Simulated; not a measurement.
# AlCl$_{2}$H···CH$_{4}$O: what the fields show

```yaml
atoms:
  - { symbol: Al, position_ang: [-2.1333, 0.2559, -0.2987] }
  - { symbol: H, position_ang: [-1.6687, -0.8443, 0.6718] }
  - { symbol: Cl, position_ang: [-1.5870, 0.1543, -2.3256] }
  - { symbol: Cl, position_ang: [-3.3553, 1.8390, 0.3230] }
  - { symbol: H, position_ang: [0.1485, -0.4300, 1.1612] }
  - { symbol: O, position_ang: [0.7664, 0.2842, 0.9455] }
  - { symbol: C, position_ang: [1.7434, -0.2247, 0.0644] }
  - { symbol: H, position_ang: [2.4222, 0.6021, -0.1886] }
  - { symbol: H, position_ang: [2.3514, -1.0262, 0.5278] }
  - { symbol: H, position_ang: [1.3124, -0.6104, -0.8809] }
```

Not at a stationary point (largest force 0.7 eV/Å).

The calculation used an electronic-structure code, RKS PBE0-D4/def2-SVP.

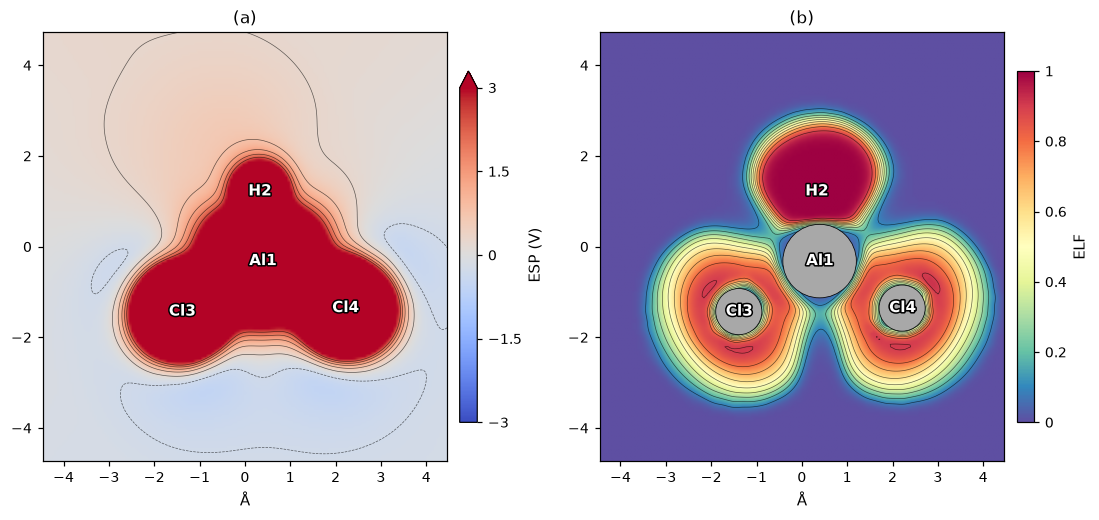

Figure 1. (a) electrostatic potential; (b) ELF on the plane of atoms Cl3, Al1 and Cl4. Grey discs cover the atomic cores in the ELF map.

**Describe what can be read from this map.**

- The plane passes through Al, H and Cl nuclei.
- Al–Cl (2.09 Å): the ELF peaks at about 0.85 in the valence shell of Cl, 0.9 Å from its nucleus, and is about 0.80 at the midpoint.
- Al–H (1.54 Å): the ELF climbs to about 1 towards the hydrogen.
- The ELF also peaks beside Cl3 and Cl4, away from the bonds: lone-pair regions.
- Outside the dense part of the complex the potential is most negative (−0.6 V) near Cl4.

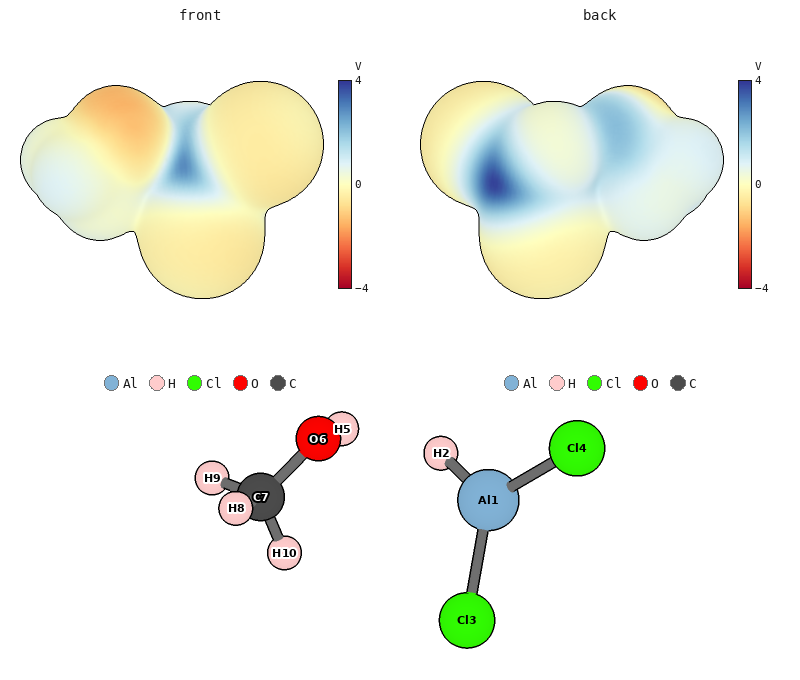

Figure 2. The molecular electrostatic potential painted on the density surface at 0.002 e/bohr³, seen from the front and from behind; the colour scale runs from red (negative) to blue (positive). The bare structure is drawn below in the same view.

**Which sites attract a positive test charge, and which a negative one?**

A positive charge is drawn to the negative regions and a negative charge to the positive ones. The most negative region (about −1.4 V) lies over O6, the most positive (about +3.6 V) over Al1. O6 is a likely acceptor of a hydrogen bond.

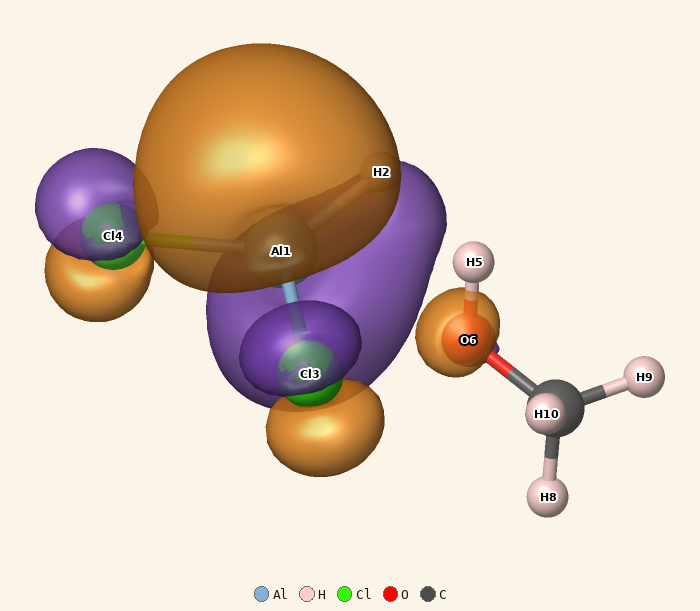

Figure 3. The LUMO at ±0.1 Å⁻³ᐟ² (orange and purple are the two phases), seen at an oblique angle.

**Describe this orbital and give its energy.**

Its weight (Hirshfeld) is mainly on Al1 (about 65 %), Cl4 (about 10 %) and Cl3 (about 10 %). Its energy is −1.11 eV.

The PBE0-D4/def2-SVP relaxation behind this (10 atoms in its input) took 41 s (wall time) on 2 threads of AMD EPYC 7B13 (Zen 3), with a peak memory of 0.27 GiB. Launch command: `dft run input.yaml --threads 2 --pin off --max-ram 3072MiB --backend cpu --events-out ev --progress --plain --runs-dir out`. The host was shared with other jobs. The program was a development build.
